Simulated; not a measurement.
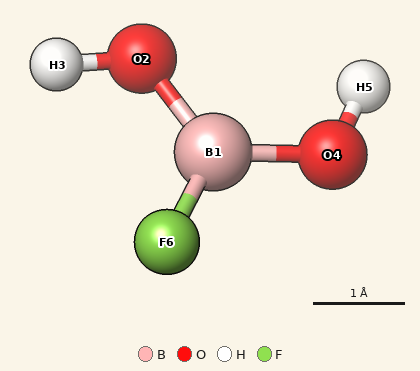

Fig. 1: The structure as given in the input (ball-and-stick view, seen at a tilt; atoms are numbered from 1 in the order of the input).

**BH$_{2}$O$_{2}$F: molecular dynamics (part 1 of 3)**

The run: molecular dynamics of BH$_{2}$O$_{2}$F. Method and program: RKS PBE/def2-SVP.

It belongs to a series of runs on one base structure; here: dynamics from the last frame of an earlier run. Figures and captions count atoms from 1; the log counts them from 0 in places.

**The input**
```yaml
crystal:
  periodic: [false, false, false]
  atoms:
    - { symbol: B, position_ang: [-0.099356, -0.085457, -0.057203] }
    - { symbol: O, position_ang: [-0.047442, -0.105722, 1.317101] }
    - { symbol: H, position_ang: [-0.892144, 0.065007, 1.77395] }
    - { symbol: O, position_ang: [1.003171, -0.299545, -0.80282] }
    - { symbol: H, position_ang: [1.817915, -0.472597, -0.307052] }
    - { symbol: F, position_ang: [-1.274664, 0.09154, -0.706364] }
basis:
  gaussian: { orbitals: def2-SVP }
hamiltonian:
  xc: pbe
md:
  timestep: 0.25
  n_steps: 166
  ensemble: nve_milne
  temperature: 1500.0
  initial_velocities: maxwell_boltzmann
  seed: 842488
```

Machine: 1 thread of Arm Neoverse V1, 24 GiB of memory available, shared host.

Command:
```bash
dft run input.yaml --threads 1 --pin off --max-ram 2048MiB --backend cpu --events-out ev --progress --plain --runs-dir out
```

**The program's output**
```
Engine: dft, aarch64-unknown-linux-gnu
Functional definition: PBE
  parameter kappa = 0.804
  parameter beta = 0.06672455060314922
  exchange = pbe_x(kappa = kappa, mu = beta*pi^2/3)
  correlation = pbe_c(beta = beta)
704 factors; their error is unknown
mean field evaluation 1: about -7502.6360 eV, gradient 7.0e1 eV
mean field evaluation 2: about -7484.9869 eV, gradient 1.2e2 eV
mean field evaluation 4: about -7510.6300 eV, gradient 5.7e0 eV
mean field evaluation 8: about -7510.6765 eV, gradient 1.7e-1 eV
mean field evaluation 16: about -7510.6517 eV, gradient 1.4e-5 eV
mean field -7510.65168169 eV, -276.0113583995 hartree, gradient 1.4e-5 eV, S^2 0.000000; 0 other end points of the search recorded, 0 dependent functions left out
the calculation of the forces begins
reference -7510.65170771 eV, -276.0113593556 hartree; 16, 16 occupied and 50, 50 virtual orbitals, 704 factors
md step     0: t =     0.00 fs  T =  1500.0 K  F+E_penalty+E_count = -7510.65168169 eV  E_kin = 0.775560 eV  conserved = -7509.87612170 eV  (25 SCF iters)
these checks for a lower state are left out or cut short: starts, cluster_reference, orbital_swaps, neighbouring_geometries, increment
704 factors; their error is unknown
mean field -7510.64910496 eV, -276.0112637065 hartree, gradient 7.9e-5 eV, S^2 0.000000; 0 other end points of the search recorded, 0 dependent functions left out
the calculation of the forces begins
reference -7510.64913099 eV, -276.0112646632 hartree; 16, 16 occupied and 50, 50 virtual orbitals, 704 factors
md step     1: t =     0.25 fs  T =  1495.0 K  F+E_penalty+E_count = -7510.64910496 eV  E_kin = 0.772987 eV  conserved = -7509.87611771 eV  (25 SCF iters)
[... from here on the SCF iterations and repeated set-up lines of each step are left out, up to the last step ...]
md step     2: t =     0.50 fs  T =  1477.5 K  F+E_penalty+E_count = -7510.64004312 eV  E_kin = 0.763913 eV  conserved = -7509.87613039 eV  (25 SCF iters)
md step     3: t =     0.75 fs  T =  1448.8 K  F+E_penalty+E_count = -7510.62521798 eV  E_kin = 0.749074 eV  conserved = -7509.87614400 eV  (25 SCF iters)
md step     4: t =     1.00 fs  T =  1411.5 K  F+E_penalty+E_count = -7510.60595067 eV  E_kin = 0.729817 eV  conserved = -7509.87613332 eV  (24 SCF iters)
md step     5: t =     1.25 fs  T =  1369.1 K  F+E_penalty+E_count = -7510.58402741 eV  E_kin = 0.707896 eV  conserved = -7509.87613189 eV  (25 SCF iters)
md step     6: t =     1.50 fs  T =  1325.4 K  F+E_penalty+E_count = -7510.56143342 eV  E_kin = 0.685291 eV  conserved = -7509.87614260 eV  (25 SCF iters)
md step     7: t =     1.75 fs  T =  1284.0 K  F+E_penalty+E_count = -7510.54000323 eV  E_kin = 0.663867 eV  conserved = -7509.87613574 eV  (25 SCF iters)
md step     8: t =     2.00 fs  T =  1247.4 K  F+E_penalty+E_count = -7510.52109082 eV  E_kin = 0.644955 eV  conserved = -7509.87613533 eV  (23 SCF iters)
md step     9: t =     2.25 fs  T =  1216.9 K  F+E_penalty+E_count = -7510.50531550 eV  E_kin = 0.629177 eV  conserved = -7509.87613893 eV  (24 SCF iters)
md step    10: t =     2.50 fs  T =  1192.0 K  F+E_penalty+E_count = -7510.49246535 eV  E_kin = 0.616328 eV  conserved = -7509.87613715 eV  (25 SCF iters)
md step    11: t =     2.75 fs  T =  1171.0 K  F+E_penalty+E_count = -7510.48160856 eV  E_kin = 0.605471 eV  conserved = -7509.87613727 eV  (25 SCF iters)
md step    12: t =     3.00 fs  T =  1151.2 K  F+E_penalty+E_count = -7510.47133884 eV  E_kin = 0.595205 eV  conserved = -7509.87613361 eV  (25 SCF iters)
md step    13: t =     3.25 fs  T =  1129.4 K  F+E_penalty+E_count = -7510.46009772 eV  E_kin = 0.583961 eV  conserved = -7509.87613661 eV  (25 SCF iters)
md step    14: t =     3.50 fs  T =  1103.1 K  F+E_penalty+E_count = -7510.44650183 eV  E_kin = 0.570364 eV  conserved = -7509.87613741 eV  (25 SCF iters)
md step    15: t =     3.75 fs  T =  1070.4 K  F+E_penalty+E_count = -7510.42957413 eV  E_kin = 0.553444 eV  conserved = -7509.87612983 eV  (25 SCF iters)
md step    16: t =     4.00 fs  T =  1030.3 K  F+E_penalty+E_count = -7510.40886668 eV  E_kin = 0.532731 eV  conserved = -7509.87613607 eV  (25 SCF iters)
md step    17: t =     4.25 fs  T =   983.2 K  F+E_penalty+E_count = -7510.38447896 eV  E_kin = 0.508342 eV  conserved = -7509.87613744 eV  (25 SCF iters)
md step    18: t =     4.50 fs  T =   930.0 K  F+E_penalty+E_count = -7510.35698515 eV  E_kin = 0.480856 eV  conserved = -7509.87612961 eV  (25 SCF iters)
md step    19: t =     4.75 fs  T =   872.6 K  F+E_penalty+E_count = -7510.32731915 eV  E_kin = 0.451183 eV  conserved = -7509.87613596 eV  (25 SCF iters)
md step    20: t =     5.00 fs  T =   813.3 K  F+E_penalty+E_count = -7510.29663810 eV  E_kin = 0.420501 eV  conserved = -7509.87613694 eV  (25 SCF iters)
md step    21: t =     5.25 fs  T =   754.4 K  F+E_penalty+E_count = -7510.26619245 eV  E_kin = 0.390061 eV  conserved = -7509.87613138 eV  (25 SCF iters)
md step    22: t =     5.50 fs  T =   698.4 K  F+E_penalty+E_count = -7510.23721796 eV  E_kin = 0.361083 eV  conserved = -7509.87613511 eV  (25 SCF iters)
md step    23: t =     5.75 fs  T =   647.3 K  F+E_penalty+E_count = -7510.21083632 eV  E_kin = 0.334701 eV  conserved = -7509.87613551 eV  (25 SCF iters)
md step    24: t =     6.00 fs  T =   603.1 K  F+E_penalty+E_count = -7510.18798300 eV  E_kin = 0.311849 eV  conserved = -7509.87613445 eV  (25 SCF iters)
md step    25: t =     6.25 fs  T =   567.1 K  F+E_penalty+E_count = -7510.16935427 eV  E_kin = 0.293220 eV  conserved = -7509.87613403 eV  (25 SCF iters)
md step    26: t =     6.50 fs  T =   540.0 K  F+E_penalty+E_count = -7510.15535195 eV  E_kin = 0.279218 eV  conserved = -7509.87613379 eV  (25 SCF iters)
md step    27: t =     6.75 fs  T =   522.0 K  F+E_penalty+E_count = -7510.14605254 eV  E_kin = 0.269915 eV  conserved = -7509.87613786 eV  (25 SCF iters)
md step    28: t =     7.00 fs  T =   512.7 K  F+E_penalty+E_count = -7510.14119335 eV  E_kin = 0.265061 eV  conserved = -7509.87613266 eV  (25 SCF iters)
md step    29: t =     7.25 fs  T =   510.7 K  F+E_penalty+E_count = -7510.14016079 eV  E_kin = 0.264029 eV  conserved = -7509.87613188 eV  (25 SCF iters)
md step    30: t =     7.50 fs  T =   514.2 K  F+E_penalty+E_count = -7510.14201781 eV  E_kin = 0.265877 eV  conserved = -7509.87614097 eV  (25 SCF iters)
md step    31: t =     7.75 fs  T =   521.1 K  F+E_penalty+E_count = -7510.14556322 eV  E_kin = 0.269431 eV  conserved = -7509.87613175 eV  (25 SCF iters)
md step    32: t =     8.00 fs  T =   528.6 K  F+E_penalty+E_count = -7510.14941523 eV  E_kin = 0.273285 eV  conserved = -7509.87613061 eV  (25 SCF iters)
md step    33: t =     8.25 fs  T =   533.8 K  F+E_penalty+E_count = -7510.15214929 eV  E_kin = 0.276006 eV  conserved = -7509.87614311 eV  (25 SCF iters)
md step    34: t =     8.50 fs  T =   534.5 K  F+E_penalty+E_count = -7510.15246854 eV  E_kin = 0.276337 eV  conserved = -7509.87613124 eV  (25 SCF iters)
md step    35: t =     8.75 fs  T =   528.5 K  F+E_penalty+E_count = -7510.14939448 eV  E_kin = 0.273264 eV  conserved = -7509.87613024 eV  (25 SCF iters)
md step    36: t =     9.00 fs  T =   515.1 K  F+E_penalty+E_count = -7510.14246400 eV  E_kin = 0.266320 eV  conserved = -7509.87614359 eV  (27 SCF iters)
md step    37: t =     9.25 fs  T =   494.6 K  F+E_penalty+E_count = -7510.13187995 eV  E_kin = 0.255748 eV  conserved = -7509.87613233 eV  (27 SCF iters)
md step    38: t =     9.50 fs  T =   468.9 K  F+E_penalty+E_count = -7510.11857979 eV  E_kin = 0.242448 eV  conserved = -7509.87613217 eV  (27 SCF iters)
md step    39: t =     9.75 fs  T =   441.0 K  F+E_penalty+E_count = -7510.10416770 eV  E_kin = 0.228025 eV  conserved = -7509.87614305 eV  (27 SCF iters)
md step    40: t =    10.00 fs  T =   414.9 K  F+E_penalty+E_count = -7510.09068142 eV  E_kin = 0.214546 eV  conserved = -7509.87613585 eV  (25 SCF iters)
md step    41: t =    10.25 fs  T =   394.7 K  F+E_penalty+E_count = -7510.08023626 eV  E_kin = 0.204100 eV  conserved = -7509.87613628 eV  (27 SCF iters)
md step    42: t =    10.50 fs  T =   383.8 K  F+E_penalty+E_count = -7510.07458651 eV  E_kin = 0.198446 eV  conserved = -7509.87614076 eV  (27 SCF iters)
md step    43: t =    10.75 fs  T =   384.1 K  F+E_penalty+E_count = -7510.07472297 eV  E_kin = 0.198584 eV  conserved = -7509.87613942 eV  (27 SCF iters)
md step    44: t =    11.00 fs  T =   395.5 K  F+E_penalty+E_count = -7510.08065134 eV  E_kin = 0.204512 eV  conserved = -7509.87613923 eV  (27 SCF iters)
md step    45: t =    11.25 fs  T =   416.3 K  F+E_penalty+E_count = -7510.09137888 eV  E_kin = 0.215244 eV  conserved = -7509.87613514 eV  (27 SCF iters)
md step    46: t =    11.50 fs  T =   442.9 K  F+E_penalty+E_count = -7510.10513151 eV  E_kin = 0.228992 eV  conserved = -7509.87613983 eV  (27 SCF iters)
md step    47: t =    11.75 fs  T =   471.2 K  F+E_penalty+E_count = -7510.11974847 eV  E_kin = 0.243610 eV  conserved = -7509.87613896 eV  (27 SCF iters)
md step    48: t =    12.00 fs  T =   497.0 K  F+E_penalty+E_count = -7510.13309554 eV  E_kin = 0.256967 eV  conserved = -7509.87612864 eV  (26 SCF iters)
md step    49: t =    12.25 fs  T =   516.9 K  F+E_penalty+E_count = -7510.14341889 eV  E_kin = 0.267280 eV  conserved = -7509.87613902 eV  (27 SCF iters)
md step    50: t =    12.50 fs  T =   528.9 K  F+E_penalty+E_count = -7510.14957586 eV  E_kin = 0.273437 eV  conserved = -7509.87613857 eV  (26 SCF iters)
md step    51: t =    12.75 fs  T =   531.8 K  F+E_penalty+E_count = -7510.15110388 eV  E_kin = 0.274978 eV  conserved = -7509.87612612 eV  (26 SCF iters)
md step    52: t =    13.00 fs  T =   526.1 K  F+E_penalty+E_count = -7510.14817202 eV  E_kin = 0.272033 eV  conserved = -7509.87613888 eV  (26 SCF iters)
md step    53: t =    13.25 fs  T =   513.1 K  F+E_penalty+E_count = -7510.14145427 eV  E_kin = 0.265316 eV  conserved = -7509.87613870 eV  (26 SCF iters)
md step    54: t =    13.50 fs  T =   494.8 K  F+E_penalty+E_count = -7510.13196651 eV  E_kin = 0.255840 eV  conserved = -7509.87612698 eV  (26 SCF iters)
md step    55: t =    13.75 fs  T =   473.4 K  F+E_penalty+E_count = -7510.12091058 eV  E_kin = 0.244772 eV  conserved = -7509.87613814 eV  (26 SCF iters)
md step    56: t =    14.00 fs  T =   451.4 K  F+E_penalty+E_count = -7510.10953186 eV  E_kin = 0.233394 eV  conserved = -7509.87613788 eV  (26 SCF iters)
md step    57: t =    14.25 fs  T =   431.1 K  F+E_penalty+E_count = -7510.09901182 eV  E_kin = 0.222883 eV  conserved = -7509.87612923 eV  (26 SCF iters)
md step    58: t =    14.50 fs  T =   414.4 K  F+E_penalty+E_count = -7510.09039310 eV  E_kin = 0.214257 eV  conserved = -7509.87613632 eV  (26 SCF iters)
md step    59: t =    14.75 fs  T =   403.0 K  F+E_penalty+E_count = -7510.08451375 eV  E_kin = 0.208377 eV  conserved = -7509.87613631 eV  (26 SCF iters)
md step    60: t =    15.00 fs  T =   398.1 K  F+E_penalty+E_count = -7510.08197029 eV  E_kin = 0.205838 eV  conserved = -7509.87613234 eV  (26 SCF iters)
md step    61: t =    15.25 fs  T =   400.3 K  F+E_penalty+E_count = -7510.08309534 eV  E_kin = 0.206961 eV  conserved = -7509.87613428 eV  (26 SCF iters)
md step    62: t =    15.50 fs  T =   409.6 K  F+E_penalty+E_count = -7510.08792811 eV  E_kin = 0.211793 eV  conserved = -7509.87613474 eV  (26 SCF iters)
md step    63: t =    15.75 fs  T =   425.6 K  F+E_penalty+E_count = -7510.09621303 eV  E_kin = 0.220077 eV  conserved = -7509.87613595 eV  (26 SCF iters)
md step    64: t =    16.00 fs  T =   447.3 K  F+E_penalty+E_count = -7510.10741134 eV  E_kin = 0.231279 eV  conserved = -7509.87613227 eV  (26 SCF iters)
md step    65: t =    16.25 fs  T =   473.0 K  F+E_penalty+E_count = -7510.12071699 eV  E_kin = 0.244584 eV  conserved = -7509.87613326 eV  (26 SCF iters)
md step    66: t =    16.50 fs  T =   500.9 K  F+E_penalty+E_count = -7510.13511558 eV  E_kin = 0.258977 eV  conserved = -7509.87613903 eV  (26 SCF iters)
md step    67: t =    16.75 fs  T =   528.7 K  F+E_penalty+E_count = -7510.14946941 eV  E_kin = 0.273339 eV  conserved = -7509.87613066 eV  (26 SCF iters)
md step    68: t =    17.00 fs  T =   554.1 K  F+E_penalty+E_count = -7510.16262091 eV  E_kin = 0.286489 eV  conserved = -7509.87613212 eV  (26 SCF iters)
md step    69: t =    17.25 fs  T =   575.2 K  F+E_penalty+E_count = -7510.17353762 eV  E_kin = 0.297397 eV  conserved = -7509.87614104 eV  (26 SCF iters)
md step    70: t =    17.50 fs  T =   590.5 K  F+E_penalty+E_count = -7510.18146163 eV  E_kin = 0.305332 eV  conserved = -7509.87612973 eV  (26 SCF iters)
md step    71: t =    17.75 fs  T =   599.4 K  F+E_penalty+E_count = -7510.18604743 eV  E_kin = 0.309916 eV  conserved = -7509.87613171 eV  (27 SCF iters)
md step    72: t =    18.00 fs  T =   602.1 K  F+E_penalty+E_count = -7510.18746573 eV  E_kin = 0.311324 eV  conserved = -7509.87614129 eV  (27 SCF iters)
md step    73: t =    18.25 fs  T =   600.1 K  F+E_penalty+E_count = -7510.18642797 eV  E_kin = 0.310298 eV  conserved = -7509.87613039 eV  (27 SCF iters)
md step    74: t =    18.50 fs  T =   595.7 K  F+E_penalty+E_count = -7510.18411669 eV  E_kin = 0.307984 eV  conserved = -7509.87613284 eV  (27 SCF iters)
md step    75: t =    18.75 fs  T =   591.6 K  F+E_penalty+E_count = -7510.18200360 eV  E_kin = 0.305863 eV  conserved = -7509.87614038 eV  (26 SCF iters)
md step    76: t =    19.00 fs  T =   590.8 K  F+E_penalty+E_count = -7510.18157762 eV  E_kin = 0.305445 eV  conserved = -7509.87613296 eV  (26 SCF iters)
md step    77: t =    19.25 fs  T =   595.5 K  F+E_penalty+E_count = -7510.18405221 eV  E_kin = 0.307917 eV  conserved = -7509.87613497 eV  (25 SCF iters)
md step    78: t =    19.50 fs  T =   607.2 K  F+E_penalty+E_count = -7510.19010154 eV  E_kin = 0.313964 eV  conserved = -7509.87613792 eV  (25 SCF iters)
md step    79: t =    19.75 fs  T =   625.8 K  F+E_penalty+E_count = -7510.19970818 eV  E_kin = 0.323573 eV  conserved = -7509.87613546 eV  (26 SCF iters)
md step    80: t =    20.00 fs  T =   649.9 K  F+E_penalty+E_count = -7510.21217894 eV  E_kin = 0.336043 eV  conserved = -7509.87613623 eV  (26 SCF iters)
md step    81: t =    20.25 fs  T =   677.2 K  F+E_penalty+E_count = -7510.22629136 eV  E_kin = 0.350157 eV  conserved = -7509.87613403 eV  (26 SCF iters)
md step    82: t =    20.50 fs  T =   704.8 K  F+E_penalty+E_count = -7510.24054326 eV  E_kin = 0.364407 eV  conserved = -7509.87613630 eV  (27 SCF iters)
md step    83: t =    20.75 fs  T =   729.7 K  F+E_penalty+E_count = -7510.25344109 eV  E_kin = 0.377305 eV  conserved = -7509.87613607 eV  (27 SCF iters)
md step    84: t =    21.00 fs  T =   749.7 K  F+E_penalty+E_count = -7510.26373337 eV  E_kin = 0.387603 eV  conserved = -7509.87613073 eV  (27 SCF iters)
md step    85: t =    21.25 fs  T =   762.9 K  F+E_penalty+E_count = -7510.27056709 eV  E_kin = 0.394431 eV  conserved = -7509.87613626 eV  (27 SCF iters)
md step    86: t =    21.50 fs  T =   768.6 K  F+E_penalty+E_count = -7510.27355151 eV  E_kin = 0.397416 eV  conserved = -7509.87613588 eV  (27 SCF iters)
md step    87: t =    21.75 fs  T =   767.1 K  F+E_penalty+E_count = -7510.27273299 eV  E_kin = 0.396603 eV  conserved = -7509.87613004 eV  (27 SCF iters)
md step    88: t =    22.00 fs  T =   758.9 K  F+E_penalty+E_count = -7510.26852012 eV  E_kin = 0.392384 eV  conserved = -7509.87613593 eV  (27 SCF iters)
md step    89: t =    22.25 fs  T =   745.5 K  F+E_penalty+E_count = -7510.26157933 eV  E_kin = 0.385444 eV  conserved = -7509.87613568 eV  (27 SCF iters)
md step    90: t =    22.50 fs  T =   728.4 K  F+E_penalty+E_count = -7510.25272942 eV  E_kin = 0.376598 eV  conserved = -7509.87613123 eV  (27 SCF iters)
md step    91: t =    22.75 fs  T =   709.3 K  F+E_penalty+E_count = -7510.24285225 eV  E_kin = 0.366717 eV  conserved = -7509.87613492 eV  (27 SCF iters)
md step    92: t =    23.00 fs  T =   689.8 K  F+E_penalty+E_count = -7510.23281254 eV  E_kin = 0.356677 eV  conserved = -7509.87613509 eV  (25 SCF iters)
md step    93: t =    23.25 fs  T =   671.7 K  F+E_penalty+E_count = -7510.22340540 eV  E_kin = 0.347272 eV  conserved = -7509.87613344 eV  (25 SCF iters)
md step    94: t =    23.50 fs  T =   656.0 K  F+E_penalty+E_count = -7510.21531877 eV  E_kin = 0.339186 eV  conserved = -7509.87613323 eV  (25 SCF iters)
md step    95: t =    23.75 fs  T =   644.0 K  F+E_penalty+E_count = -7510.20909484 eV  E_kin = 0.332961 eV  conserved = -7509.87613422 eV  (25 SCF iters)
md step    96: t =    24.00 fs  T =   636.3 K  F+E_penalty+E_count = -7510.20511030 eV  E_kin = 0.328974 eV  conserved = -7509.87613618 eV  (25 SCF iters)
md step    97: t =    24.25 fs  T =   633.3 K  F+E_penalty+E_count = -7510.20355803 eV  E_kin = 0.327427 eV  conserved = -7509.87613143 eV  (25 SCF iters)
```

The PBE/def2-SVP dynamics run behind this (6 atoms in its input) needed 3.2 min of wall time on one thread of Arm Neoverse V1. The machine was shared, so the time is rough. The program was a development build.
